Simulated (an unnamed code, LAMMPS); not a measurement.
# Localised basis functions on glassy 76SiO2-9BaO-7SrO-4Li2O-4ZrO2 (mol %) (128 atoms), part 3 of 3

Wanted: errors and times of a linear-scaling basis for glassy 76SiO2-9BaO-7SrO-4Li2O-4ZrO2 (mol %) (128 atoms). A setting counts as converged where the r.m.s. difference of forces stays under 1 % of the r.m.s. force.

unnamed code; Kohn-Sham DFT, PBE, PAW (set soft_2), plane waves.

The cell: 34 Si, 4 Ba, 3 Sr, 4 Li, 2 Zr and 81 O. The quench rate of 100 K/ps far exceeds what a furnace or splat quench reaches. The network of bonds at the start is that of the classical potential that made the cell. The Brillouin zone is sampled at Γ only, in a cell whose shortest periodic width is 12 Å. No spin–orbit coupling is included.

So far. Step 8 (Support functions medium, radius 3.81 Å): Forces differ from the reference by 0.82 meV/Å r.m.s., 0.083 % of their size, well within a tolerance of 1 %; the energy by -4.8 meV/atom. It took 2.1 min and 14 cycles; the reference's time can't be set against it, since the two runs asked for unlike analyses. Step 9 (Changed: scf.mixing.preconditioner = "kerker"): Forces differ from the reference by 0.038 meV/Å r.m.s., 0.0038 % of their size, well within a tolerance of 1 %.

## 12. Structure statistics

These statistics describe the geometry on which the runs were made.

Density 3.07 g/cm³, 13.81 Å³ an atom.

g(r), total and by pair (bins of 0.2 Å):

| r (Å) | total | O-O | O-Si | O-Ba | O-Li | O-Sr | O-Zr |
| --- | --- | --- | --- | --- | --- | --- | --- |
| 1.50 | 1.58 | 0.00 | 4.70 | 0.00 | 0.00 | 0.00 | 0.00 |
| 1.70 | 2.90 | 0.00 | 8.63 | 0.00 | 0.00 | 0.00 | 0.00 |
| 1.90 | 0.18 | 0.00 | 0.07 | 0.00 | 4.04 | 0.00 | 0.00 |
| 2.10 | 0.35 | 0.00 | 0.00 | 0.00 | 3.58 | 0.00 | 10.75 |
| 2.30 | 0.02 | 0.00 | 0.00 | 0.00 | 0.42 | 0.00 | 0.00 |
| 2.50 | 1.16 | 2.60 | 0.00 | 0.33 | 0.00 | 2.27 | 0.71 |
| 2.70 | 1.75 | 3.89 | 0.00 | 2.05 | 0.00 | 2.90 | 0.00 |
| 2.90 | 0.61 | 0.66 | 0.12 | 3.10 | 0.54 | 1.04 | 0.00 |
| 3.10 | 1.01 | 0.90 | 0.36 | 1.14 | 0.69 | 1.22 | 0.44 |
| 3.30 | 0.94 | 0.82 | 0.70 | 1.19 | 1.76 | 1.88 | 0.42 |
| 3.50 | 0.86 | 0.58 | 1.17 | 0.71 | 0.71 | 0.47 | 0.34 |
| 3.70 | 1.03 | 0.69 | 1.46 | 0.63 | 1.90 | 0.43 | 0.96 |
| 3.90 | 1.19 | 0.59 | 1.98 | 0.86 | 0.86 | 0.74 | 2.28 |
| 4.10 | 1.12 | 0.69 | 1.75 | 0.51 | 1.16 | 0.86 | 1.03 |
| 4.30 | 1.01 | 0.74 | 1.39 | 1.06 | 1.28 | 0.61 | 0.71 |
| 4.50 | 0.94 | 1.10 | 0.68 | 0.95 | 1.51 | 0.72 | 2.37 |
| 4.70 | 1.01 | 1.14 | 0.57 | 1.78 | 0.49 | 2.06 | 1.98 |
| 4.90 | 1.01 | 1.36 | 0.62 | 1.16 | 0.99 | 1.68 | 0.37 |
| 5.10 | 1.04 | 1.41 | 0.75 | 1.34 | 0.67 | 0.79 | 0.51 |
| 5.30 | 1.08 | 1.29 | 0.87 | 1.54 | 1.07 | 0.93 | 0.15 |
| 5.50 | 0.97 | 1.06 | 0.97 | 0.65 | 0.86 | 1.15 | 0.58 |
| 5.70 | 0.88 | 0.75 | 0.97 | 0.93 | 1.27 | 0.98 | 0.40 |
| 5.90 | 0.89 | 0.68 | 1.01 | 0.88 | 1.00 | 0.42 | 1.37 |

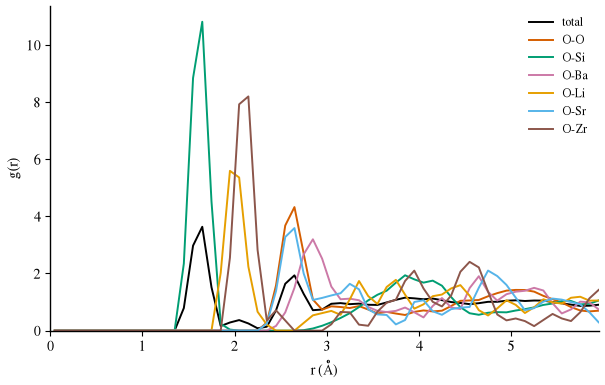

Pair distribution functions, lightly smoothed.

Bonds by pair of elements; cutoffs follow the first minimum of g(r), held within bounds set by covalent radii, and pairs that aren't listed don't count as bonded:

```
pair A-B  cutoff (Å)  bonds  mean length (Å)  spread (Å)  shortest (Å)  B about A  A about B
    O-Si        2.16    137             1.62       0.049          1.52       1.69       4.03
    O-Ba        3.29     28             2.92       0.188          2.60      0.346          7
    O-Li        2.58     15             2.01       0.094          1.90      0.185       3.75
    O-Sr        3.05     15             2.65       0.139          2.41      0.185          5
    O-Zr        2.82     12             2.14       0.107          2.03      0.148          6
```

The cutoffs for O-Ba and O-Sr fall short of the minimum of g(r), so counts run low and odd coordinations can be artefacts.

How many atoms have how many bonded neighbours:

| element | mean | 2 | 3 | 4 | 5 | 6 | 7 | 8 | 9 |
| --- | --- | --- | --- | --- | --- | --- | --- | --- | --- |
| Ba | 7 | 0 | 0 | 0 | 1 | 1 | 0 | 1 | 1 |
| Li | 3.75 | 0 | 1 | 3 | 0 | 0 | 0 | 0 | 0 |
| O | 2.56 | 41 | 35 | 5 | 0 | 0 | 0 | 0 | 0 |
| Si | 4.03 | 0 | 0 | 33 | 1 | 0 | 0 | 0 | 0 |
| Sr | 5 | 0 | 1 | 0 | 1 | 0 | 1 | 0 | 0 |
| Zr | 6 | 0 | 0 | 0 | 0 | 2 | 0 | 0 | 0 |

Oxygen atoms by the number of network formers (Si, P, Ge, B, Al, As, Ga) bound to them:

```csv
network formers bound to O,O atoms,per cent
0,0,0
1,25,30.9
2,56,69.1
```

Network units: each former by its oxygen neighbours and how many of them bridge to another former:

```csv
former,O neighbours,bridging O,atoms
Si,4,2,6
Si,4,3,13
Si,4,4,14
Si,5,5,1
```

Rings of the network by King's shortest-path rule, up to 12 atoms, one path for each pair of neighbours; H, halogens, alkali and alkaline-earth atoms are left out, and the last column divides by all other atoms, bonded or not:

```csv
ring size (atoms),rings,per network atom
4,1,0.009
6,1,0.009
8,8,0.068
10,10,0.085
12,18,0.154
```

First main peaks of g(r), for some of the pairs, lie near 2.6 Å (O-O), 1.6 Å (O-Si), 2.9 Å (O-Ba), 2.0 Å (O-Li), 2.6 Å (O-Sr) and 2.1 Å (O-Zr). Counting bonds to Si alone, not to Zr, 69 % of the oxygens join two of these atoms and 31 % one. The commonest Si unit has 4 oxygens, 4 of them shared with other formers (14 of 34 atoms). Rings of 12 atoms are the most common (47 % of those counted); sizes run from 4 to 12, where the search stops.

Local excerpt of 11 atoms (numbers count through the whole input) about O125, which bears the longest force; x, y, z are measured from there.

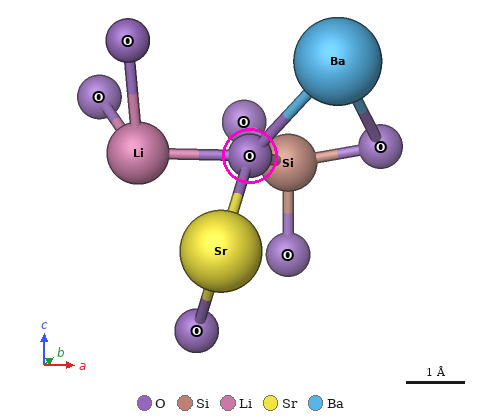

The atoms of the table, within 3.2 Å (arrows a, b, c point along x, y, z); some may hide others; the central atom is ringed.

```csv
atom,x,y,z,distance (Å),bonds,intrinsic-atomic-orbital charge (e),Fx,Fy,Fz (eV/Å)
O125,0.00,0.00,0.00,0.00,4,-1.17,-0.25,-3.52,1.25
Si26,0.37,1.46,-0.34,1.55,4,1.61,-1.04,0.58,-2.40
Li42,-1.87,-0.60,0.08,1.96,4,0.75,-0.70,0.76,0.25
Sr41,-0.03,-2.20,-1.35,2.58,5,1.80,0.93,0.22,-0.33
O109,0.32,1.66,-2.00,2.61,2,-0.94,1.60,1.08,-0.38
O107,1.94,1.81,-0.05,2.65,3,-0.94,0.56,0.88,1.39
O105,-0.67,2.56,0.18,2.65,3,-0.97,-0.23,1.64,0.71
Ba38,1.79,-1.01,1.89,2.79,6,1.83,-0.43,0.20,-0.50
O99,-1.95,-1.07,2.14,3.08,3,-0.91,1.44,0.07,-0.89
O51,-2.90,0.97,0.79,3.16,3,-0.93,0.36,-0.15,-1.33
O63,-0.87,-0.39,-3.07,3.21,3,-1.14,-0.14,-2.14,0.20
```

The column of bonds counts only the pairs O-Si within 2.16 Å, O-Ba within 3.29 Å, O-Li within 2.58 Å, O-Sr within 3.05 Å, O-Zr within 2.82 Å; other neighbours, such as metal atoms beside each other in a compound, aren't counted, and periodic images can show an atom twice.

## 13. Summary of results

| Property | Result |
| --- | --- |
| free energy per atom | -869.8526 eV/atom |
| pressure | 4.986 GPa |
| r.m.s. force component | 0.9904 eV/Å |
| gap (highest filled to lowest empty level) | 3.269 eV |
| wall time of the 6 DFT runs | 8.5 min |

What this shows: Against plane waves at 420 eV, the forces differ by 0.84 meV/Å (0.085 %) with support functions medium. At 128 atoms the fastest of the runs at a preset level, support functions low, takes roughly 4.0 times the time of plane waves (whose run also made extra analyses, so the like-for-like ratio is larger), in 13 SCF cycles against 9. Differences between support functions and plane waves include what basis error the plane-wave run still has.

Between filled and empty levels lie 3.27 eV (at Γ alone); a semilocal functional tends to put such gaps too low. In a disordered cell it changes from sample to sample, and tail or defect levels can set it.

**Limits.** The geometry was minimised with a classical potential after classical dynamics and isn't relaxed at this level: its force components are 0.99 eV/Å r.m.s. The pressure of 5.0 GPa belongs to a cell and atoms that aren't relaxed at this level.

Measured cost of this study's runs, whether or not they are used above (Ba4Sr3Li4Zr2Si34O81, 128 atoms), on shared hosts:

| program | run | level | k-mesh | cutoff | hardware | runs | wall time |
| --- | --- | --- | --- | --- | --- | --- | --- |
| unnamed code | SCF and DOS | PBE | 1×1×1 | 420 eV | 8 threads of Arm Neoverse V1 | 2 | 26 to 34 s each |
| unnamed code | SCF | PBE, low-accuracy support functions | 1×1×1 | 420 eV | 8 threads of Arm Neoverse V1 | 1 | 1.7 min |
| unnamed code | SCF | PBE, medium-accuracy support functions | 1×1×1 | 464 eV | 8 threads of Arm Neoverse V1 | 3 | 1.8 to 2.1 min each |
| unnamed code | SCF (ended with an error) | PBE, medium-accuracy support functions | 1×1×1 | – | 8 threads of Arm Neoverse V1 | 1 | 7.2 s |

[Logs are printed without paths, hosts, clocks, repeated set-up lines and the standing remarks that a program may print on its own settings, such as how far it seeks lower states.]

[Hosts, paths, dates, database ids (printed as entryN), source tags and the programs' standing remarks are cut or masked in the printed files.]
